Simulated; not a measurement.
**Run report: Cs, band-structure calculation**

The run: band-structure calculation of Cs (Im-3m, 1 atom in the cell). Method and program: DFT, PBEsol, all-electron LAPW, scalar-relativistic, no spin polarisation.

It belongs to a series of runs on one base structure; here: functional pbesol.

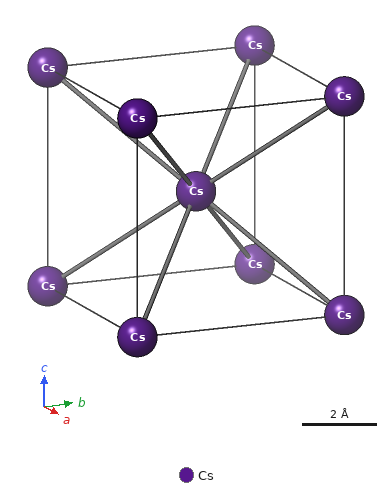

*The structure (ball-and-stick view of the cell 2 times as large as that of the calculation, set on its symmetry axes, seen slightly off an axis).*

Input file
```yaml
crystal:
  lattice:
    - [-3.0730367906, 3.0730367906, 3.0730367906]
    - [3.0730367906, -3.0730367906, 3.0730367906]
    - [3.0730367906, 3.0730367906, -3.0730367906]
  atoms:
    - { symbol: Cs, position: [0.0, 0.0, 0.0] }
kpoints:
  mp_grid: { grid: [13, 13, 13] }
  band_path:
    path:
      - [0.0, 0.0, 0.0]
      - [0.5, -0.5, 0.5]
      - [0.0, 0.0, 0.5]
      - [0.0, 0.0, 0.0]
      - [0.25, 0.25, 0.25]
      - [0.5, -0.5, 0.5]
      - [0.25, 0.25, 0.25]
      - [0.0, 0.0, 0.5]
    npoints: 5
scf:
  occupations: { method: fermi_dirac, width: 0.08 }
hamiltonian:
  xc: pbesol
  pseudopotentials: { kind: all_electron, lapw: { basis_error: 0.00025 } }
output:
  forces: true
  stress: true
  eigenvalues: true
```

Machine: 1 thread of Arm Neoverse V1, 24 GiB of memory available, shared host.

Launched with:
```bash
dft run input.yaml --threads 1 --pin off --max-ram 2048MiB --backend cpu --events-out ev --progress --plain --runs-dir out
```

The program's output
```
LAPW: plane waves up to 3.744 Å⁻¹, error target 2.5e-4 eV per atom; small_component_spin mean_spin; Cs in spheres of 2.661 Å, 19 of its electrons in bands, Dirac shells [] (how accurate: hamiltonian.pseudopotentials.lapw.basis_error, Limitations)
Engine: dft, aarch64-unknown-linux-gnu
Pseudopotentials: kind: all_electron
Pseudopotential: Cs, LAPW, valence charge 19, lapw/all_electron/scalar/gaussian/Cs, Koelling and Harmon's equation, gaussian nucleus
Functional definition: PBEsol
  exchange = pbesol_x
  correlation = pbesol_c
Crystal: 1 atoms, lattice volume = 116.082 Å³
Basis set: ecut = 53.415578610268135 eV, 87 PW (Γ), exchange–correlation at level 2
Bands: 14, of which v1, the nominal top of the filled ones, is band 10 counted from 1 (9 counted from 0)
Symmetry: 48 space group operations
Space group: Im-3m (ITA 229), of the structure as read, at distance tolerance 4.9e-5 Å
k-points: 84 of 2197
Non-local potential: Cs, projectors of the file, none
Initial density: superposition of atomic densities (chi_scale 0.1, normalization cell)
Initial wavefunctions: plane waves of lowest kinetic energy (no species holds an atomic orbital)
Functional: x = pbesol(κ = 0.804, μ = 0.12345679012345678), c = pbesol(β = 0.046)
iter 1 solved again at ethr=1.07e-5 eV; its pass at ethr=1.00e-1 eV (dr2=2.03e-3 eV) is discarded
SCF iter   1: F=—  HF=-211800.618462 eV  |F-HF|=—  |Δ(HF+E_count)|=         —  Δρ=8.11e-4  dr2=2.03e-3  ethr=1.07e-5  ⟨swp⟩=5.2  Hψ=8505  notcnv=0
preconditioner: auto → Kerker (q_TF=auto, 2.018 Å⁻¹)  [metal: Δε(μ)=0.023 eV  Ē_g=2.689 eV  σ=0.080 eV  W_gap=0.07  n_scr=12 (ndim 8)  ℏωp=3.4 eV  f_vac=0.000  D(μ)=1.23/eV (n_scr^D=0)]
SCF iter   2: F=—  HF=-211800.617544 eV  |F-HF|=—  |Δ(HF+E_count)|=   9.18e-4  Δρ=5.98e-4  dr2=1.25e-3  ethr=1.07e-5  ⟨swp⟩=2.0  Hψ=3865  notcnv=0
SCF iter   3: F=—  HF=-211800.617979 eV  |F-HF|=—  |Δ(HF+E_count)|=   4.35e-4  Δρ=3.61e-4  dr2=5.39e-4  ethr=6.56e-6  ⟨swp⟩=2.0  Hψ=3865  notcnv=0
SCF iter   4: F=—  HF=-211800.618185 eV  |F-HF|=—  |Δ(HF+E_count)|=   2.06e-4  Δρ=1.97e-4  dr2=1.81e-4  ethr=2.84e-6  ⟨swp⟩=2.0  Hψ=3865  notcnv=0
SCF iter   5: F=—  HF=-211800.618270 eV  |F-HF|=—  |Δ(HF+E_count)|=   8.49e-5  Δρ=6.44e-5  dr2=1.92e-5  ethr=9.55e-7  ⟨swp⟩=2.7  Hψ=3925  notcnv=0
iter 6 solved again at ethr=7.91e-9 eV; its pass at ethr=1.01e-7 eV (dr2=1.50e-6 eV) is discarded
SCF iter   6: F=—  HF=-211800.618272 eV  |F-HF|=—  |Δ(HF+E_count)|=   2.57e-6  Δρ=2.49e-5  dr2=1.50e-6  ethr=7.91e-9  ⟨swp⟩=2.0  Hψ=6301  notcnv=0
SCF iter   7: F=-211800.618272 eV  HF=-211800.618272 eV  |F-HF|=2.74e-8  |Δ(HF+E_count)|=   1.45e-7  Δρ=5.13e-6  dr2=6.69e-8  ethr=7.91e-9  ⟨swp⟩=2.0  Hψ=3865  notcnv=0
SCF 1 converged in 7 iterations: F = -211800.618272 eV  dr2 = 6.69e-8
```

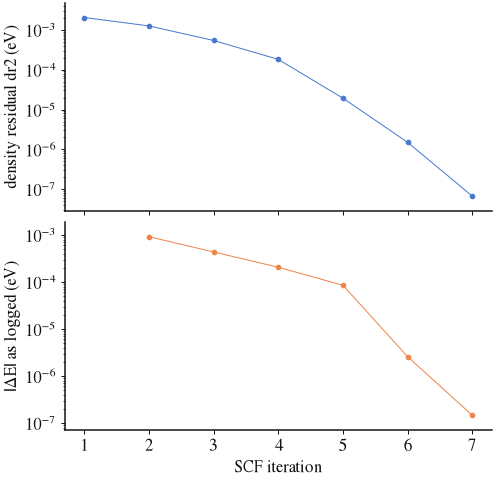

*Convergence of the self-consistent field: density residual dr2 and size of the energy change against the SCF iteration.*

The residual falls at every step.

```
NSCF: frozen V_eff on 36 k-points
SCF converged after 7 iterations
Free energy (F): -211800.618272 eV
Harris-Foulkes:  -211800.618272 eV  (|F-HF|=2.74e-8)
Internal energy: -211800.592148 eV  (E = F + TS)
E sigma→0 (E₀):  -211800.605210 eV
Entropy (-TS):   -0.026124 eV (-26.124 meV/atom)
Fermi energy:    3.184703 eV
--- Per-component energies (eV) ---
  E_band       = -763.821517
  E_kinetic    = 225143.002929
  E_xc         = -5153.726049
  E_electrostatic = -431789.869028  (all electrons and nuclei)
  E_smearing   = -0.026124  (= −TS)
  E_closure    = 0.000000  (closes the sum)
  E_atoms      = -211799.681547  (free atoms, spherical and without spin; not in F)
  Σ components = -211800.618272   (vs F -211800.618272, Δ=0.00e0)
  Basis errors (estimates in eV, not in F): energy 5.9e-5 per atom: plane waves 5.6e-5 (2.9e-5 summed), levels above the bands 3.1e-19, relativity 2.7e-9, radial functions 2.6e-6, core shells 2.1e-9; eigenvalues (radial functions only) 5.7e-7; not estimated: angular momenta, meshes, grids; target (lapw.basis_error) 2.5e-4; muffin-tin radii Cs 2.661 Å
--- Forces (eV/Å), atoms counted from 1 ---
  atom   1  Cs     0.00000000    -0.00000000     0.00000000
  max |Σ_I F_I| component: 2.72e-32 eV/Å
--- Stress (GPa, compression-positive) ---
       -0.125233      -0.000000      -0.000000
       -0.000000      -0.125233       0.000000
       -0.000000       0.000000      -0.125233
  P = ⅓ Tr σ = -0.1252 GPa (-1.252 kbar)
--- Band table (eV; the first three rows and the last of 84) ---
  k-point 0: bands = ["-68.0442", "-68.0442", "-68.0442", "-68.0441", "-68.0441", "-20.6703", "-7.3876", "-7.3876", "-7.3876", "1.5131", "5.6803", "5.6803", "5.6803", "6.5450"]
  k-point 1: bands = ["-68.0442", "-68.0442", "-68.0442", "-68.0441", "-68.0441", "-20.6700", "-7.3956", "-7.3902", "-7.3877", "1.5782", "5.6066", "5.6202", "5.7445", "6.4204"]
  k-point 2: bands = ["-68.0442", "-68.0442", "-68.0442", "-68.0441", "-68.0441", "-20.6690", "-7.4174", "-7.3974", "-7.3877", "1.7683", "5.3803", "5.4295", "5.9355", "6.3142"]
  k-point 83: bands = ["-68.0442", "-68.0442", "-68.0442", "-68.0442", "-68.0442", "-20.6590", "-7.4831", "-7.4818", "-7.4818", "3.8515", "3.8759", "6.0295", "6.0858", "6.0858"]
```

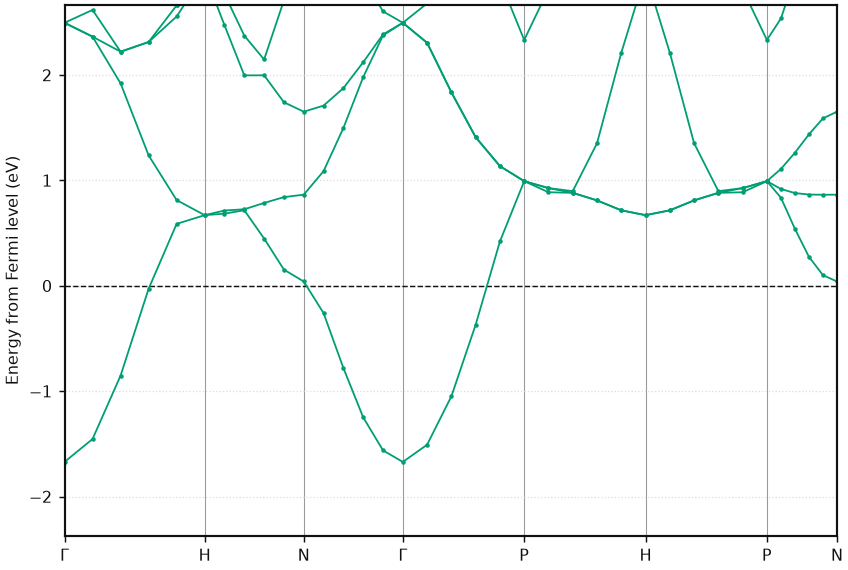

*Band structure along Γ–H–N–Γ–P–H–P–N, with energies from the Fermi level.*

Bands cross the Fermi level: a metal at this level of theory.

Results in brief

```tsv
quantity	value
outcome	converged
space group (tolerance 0.01 Å)	Im-3m (229)
electrons in bands (core shells apart)	19
free energy	−211800.6183 eV
Fermi energy	3.185 eV
pressure	−0.13 GPa
electronic character	metal
largest force (length of the vector)	under 0.001 eV/Å
wall time	5.7 s
peak memory	0.24 GiB
```
